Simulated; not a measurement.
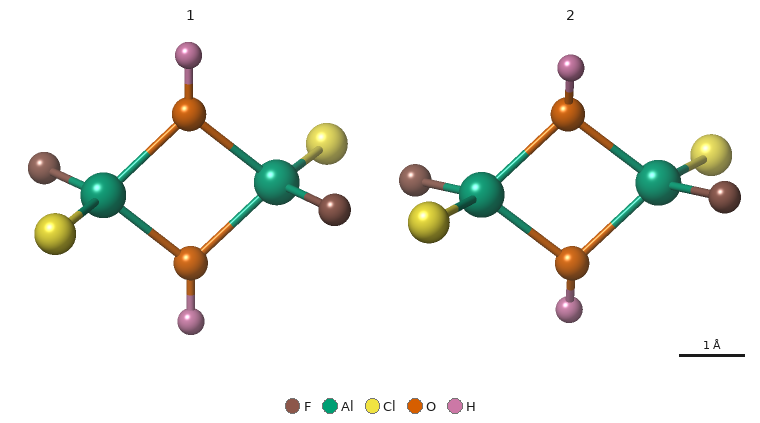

Two geometries of Al2H2O2Cl2F2, drawn at one scale. One is the start of a relaxation, the other its converged end. A ball-and-stick model, seen at a tilt.

Method: RKS PBE0-D4/def2-TZVP. (force threshold 0.005 eV/Å; at most 150 steps)

> Which of the two is the end point?

Structure 2 is the relaxed one. The start comes from GFN2-xTB. An H atom moves most after the best rigid fit: 0.34 Å. By element the largest moves are H 0.34 Å, F 0.25 Å, Cl 0.21 Å, O 0.08 Å, Al 0.06 Å. Among the contacts that change: Al–Cl 2.015 → 2.085 Å, Al–F 1.649 → 1.643 Å. Among the angles between lasting bonds that change: F–Al–O 106.1° → 114.3°, F–Al–Cl 124.6° → 118.3°, Al–O–H 131.7° → 125.9°. After 18 accepted moves (19 points after the start) the energy has fallen by 20.4 kJ/mol. Largest force component: 1.1 eV/Å at the start, 0.0013 eV/Å at the end. The line search rejected the trial step at point 12 of the run, counted from 0. The forces were under the threshold at step 5 (counted from 0), but the run went on from there. The run took 3.1 min on 4 threads of Arm Neoverse V1, on a shared host.
